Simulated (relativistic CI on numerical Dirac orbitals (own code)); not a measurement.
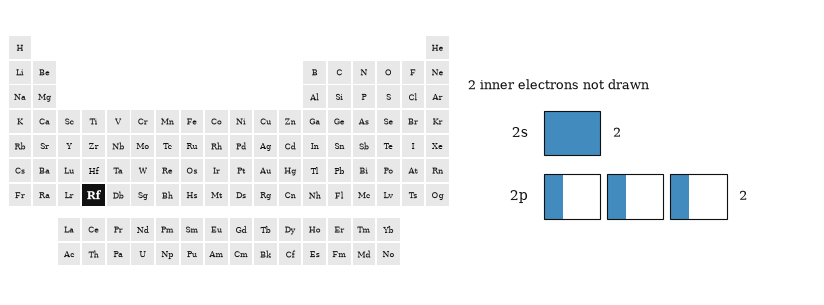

Fig. 1: Left, the place of rutherfordium in the periodic table; right, the outer shells of the leading configuration of the lowest level: a box for each of the 2l + 1 orbitals, shaded by the share of the shell that is filled, with the electron count at the right.

**Relativistic CI calculation for Rf⁹⁸⁺**

- system: Rf⁹⁸⁺.
- method: Dirac-Coulomb-Breit CI, KLI orbitals optimised for each configuration, model QED (radiative potential, 1s self-energy scaled to tabulated hydrogen-like ionisation energies) (relativistic CI on numerical Dirac orbitals, in-house)

**Results in brief**

- outcome: converged
- lowest level: 2s² 2p² [(2p₁/₂)²] J = 0
- first excited level: 2s² 2p² ³P₁, 60,270,790 cm⁻¹
- ionisation energy: 42643.537 eV
- levels computed: 791
- SCF iterations: 217
- hardware: 1 CPU thread, shared host
- wall time: 7.6 s

**Remarks**

Limits: only a limited list of configurations is included, so lower levels can be missing; only lines among the lowest 322 of 791 levels are drawn, so those from 2s 2p² 4d, 2s 2p² 4p, 2p³ 3d and 2s 2p² 4s are incomplete.

**Input**
```
atom Rf  Z=104  charge=98  electrons=6
nucleus A=267  rms_radius_fm=5.9532
hamiltonian dirac-coulomb  breit=on  qed=on  c_scale=1
orbitals kli  potential=per-configuration
slater_scale 1
correlation none
mixing on
configurations
  [He] 2s2 2p2
  [He] 2s 2p3
  [He] 2p4
  [He] 2s2 2p 3s
  [He] 2s2 2p 3p
  [He] 2s2 2p 3d
  [He] 2p3 3s
  [He] 2p3 3p
  [He] 2p3 3d
  [He] 2s 2p2 3s
  [He] 2s 2p2 3p
  [He] 2s2 2p 4s
  [He] 2s 2p2 3d
  [He] 2s2 2p 4p
  [He] 2s2 2p 4d
  [He] 2s2 2p 4f
  [He] 2s2 3s2
  [He] 2s2 3s 3p
  [He] 2s2 3s 3d
  [He] 2s2 2p 5s
  [He] 2s2 3p2
  [He] 2s2 2p 5p
  [He] 2s2 2p 5d
  [He] 2s2 2p 5f
  [He] 2s2 2p 5g
  [He] 2s2 3p 3d
  [He] 2s 2p2 4s
  [He] 2s 2p 3s2
  [He] 2s2 3d2
  [He] 2s 2p2 4p
  [He] 2s 2p2 4d
  [He] 2s 2p 3s 3p
  [He] 2s 2p2 4f
  [He] 2s 2p 3s 3d
  [He] 2s 2p 3p2
  [He] 2s 2p 3p 3d
end
```

The program writes its results to a structured record and prints no log; tables and figures of this report are taken from that record.

**The lowest 45 levels**

```csv
Configuration,Level,E (keV),LS purity (%),Landé g,Lifetime (s; – stable or not computed)
2s² 2p²,[(2p₁/₂)²] J = 0,0,67,–,–
2s² 2p²,³P₁,7.473,100,1.436,4.5×10⁻¹³
2s² 2p²,[2p₁/₂ 2p₃/₂] J = 2,7.485,66,1.084,1.8×10⁻¹¹
2s 2p³,[2s 2p₃/₂] J = 2,8.016,50,1.424,1.1×10⁻¹¹
2s 2p³,[2s 2p₃/₂] J = 1,8.163,33,1.096,2.0×10⁻¹⁵
2s² 2p²,[(2p₃/₂)²] J = 2,15.05,66,1.257,1.4×10⁻¹³
2s² 2p²,[(2p₃/₂)²] J = 0,15.15,67,–,1.3×10⁻¹³
2s 2p³,[2s 2p₁/₂ (2p₃/₂)²] J = 2,15.46,51,1.511,7.9×10⁻¹⁵
2s 2p³,³D°₃,15.50,100,1.246,8.4×10⁻¹⁵
2s 2p³,³P°₀,15.64,100,–,2.6×10⁻¹⁵
2s 2p³,[2s 2p₁/₂ (2p₃/₂)²] J = 1,15.67,54,1.276,1.3×10⁻¹⁵
2s 2p³,[2s 2p₁/₂ (2p₃/₂)²] J = 2,15.67,74,1.000,1.3×10⁻¹⁵
2s 2p³,[2s 2p₁/₂ (2p₃/₂)²] J = 1,15.68,65,1.222,2.5×10⁻¹⁵
2p⁴,[(2p₃/₂)²] J = 2,16.25,67,1.261,1.4×10⁻¹⁵
2p⁴,[(2p₃/₂)²] J = 0,16.35,66,–,1.3×10⁻¹⁵
2s 2p³,[2s (2p₃/₂)³] J = 2,23.14,50,1.408,2.6×10⁻¹⁵
2s 2p³,[2s (2p₃/₂)³] J = 1,23.29,34,1.108,1.1×10⁻¹⁵
2p⁴,³P₁,23.78,100,1.436,8.8×10⁻¹⁶
2p⁴,[2p₁/₂ (2p₃/₂)³] J = 2,23.79,67,1.080,8.9×10⁻¹⁶
2s² 2p 3s,³P°₀,24.57,100,–,6.7×10⁻¹⁶
2s² 2p 3s,[2p₁/₂ 3s] J = 1,24.57,67,1.253,5.8×10⁻¹⁶
2s² 2p 3p,[2p₁/₂ 3p₁/₂] J = 1,24.72,74,0.585,4.1×10⁻¹⁴
2s² 2p 3p,[2p₁/₂ 3p₁/₂] J = 0,24.82,66,–,2.1×10⁻¹⁴
2s 2p² 3s,[2s 3s] J = 1,25.09,38,1.931,6.7×10⁻¹⁶
2s 2p² 3s,[2s 3s] J = 0,25.16,66,–,7.0×10⁻¹⁶
2s 2p² 3p,[2s 3p₁/₂] J = 1,25.25,33,1.263,3.8×10⁻¹⁶
2s 2p² 3p,[2s 3p₁/₂] J = 0,25.26,54,–,3.4×10⁻¹⁴
2s² 2p 3p,[2p₁/₂ 3p₃/₂] J = 2,26.97,51,1.114,1.2×10⁻¹⁴
2s² 2p 3p,[2p₁/₂ 3p₃/₂] J = 1,26.97,50,1.488,1.3×10⁻¹⁴
2s² 2p 3d,[2p₁/₂ 3d₃/₂] J = 2,27.06,75,0.712,9.0×10⁻¹⁶
2s² 2p 3d,[2p₁/₂ 3d₃/₂] J = 1,27.09,50,0.821,9.8×10⁻¹⁷
2s 2p² 3p,[2s 3p₃/₂] J = 2,27.48,37,1.446,3.4×10⁻¹⁵
2s 2p² 3p,[2s 3p₃/₂] J = 1,27.50,28,1.148,6.6×10⁻¹⁶
2s² 2p 3d,[2p₁/₂ 3d₅/₂] J = 3,27.57,45,1.067,1.6×10⁻¹⁶
2s² 2p 3d,[2p₁/₂ 3d₅/₂] J = 2,27.57,46,1.280,1.6×10⁻¹⁶
2s 2p² 3d,[2s 3d₃/₂] J = 1,27.58,49,0.481,9.4×10⁻¹⁶
2s 2p² 3d,[2s 3d₃/₂] J = 2,27.59,30,1.056,8.3×10⁻¹⁶
2s 2p² 3d,[2s 3d₅/₂] J = 3,28.07,40,1.293,1.6×10⁻¹⁶
2s 2p² 3d,[2s 3d₅/₂] J = 2,28.10,27,1.043,1.6×10⁻¹⁶
2p⁴,[(2p₃/₂)⁴] J = 0,31.43,66,–,6.6×10⁻¹⁶
2s² 2p 3s,³P°₂,32.18,99,1.432,9.3×10⁻¹⁶
2s² 2p 3s,[2p₃/₂ 3s] J = 1,32.20,66,1.084,4.8×10⁻¹⁶
2s² 2p 3p,[2p₃/₂ 3p₁/₂] J = 2,32.37,48,1.102,1.9×10⁻¹⁴
2s² 2p 3p,[2p₃/₂ 3p₁/₂] J = 1,32.37,49,1.416,1.7×10⁻¹⁴
2s 2p² 3s,[2s 2p₁/₂ 2p₃/₂ 3s] J = 2,32.54,83,1.679,1.1×10⁻¹⁵
```

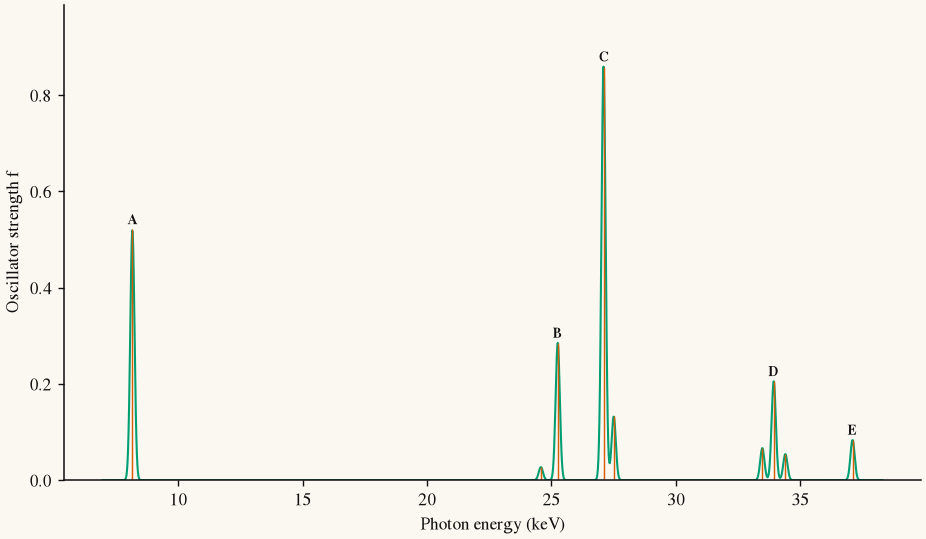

Fig. 2: Absorption lines from the lowest level (oscillator strengths f) for Rf⁹⁸⁺. The envelope is a Gaussian of full width 0.2 keV, scaled to the tallest stick. A: 2s 2p³ [2s 2p₃/₂] J = 1 ← 2s² 2p² [(2p₁/₂)²] J = 0, 8.163 keV, f = 0.52; B: 2s 2p² 3p [2s 3p₁/₂] J = 1 ← 2s² 2p² [(2p₁/₂)²] J = 0, 25.25 keV, f = 0.29; C: 2s² 2p 3d [2p₁/₂ 3d₃/₂] J = 1 ← 2s² 2p² [(2p₁/₂)²] J = 0, 27.09 keV, f = 0.86; D: 2s² 2p 4d [2p₁/₂ 4d₃/₂] J = 1 ← 2s² 2p² [(2p₁/₂)²] J = 0, 33.93 keV, f = 0.21; E: 2s² 2p 5d [2p₁/₂ 5d₃/₂] J = 1 ← 2s² 2p² [(2p₁/₂)²] J = 0, 37.10 keV, f = 0.084. The strongest, C, lies in the X-ray region.
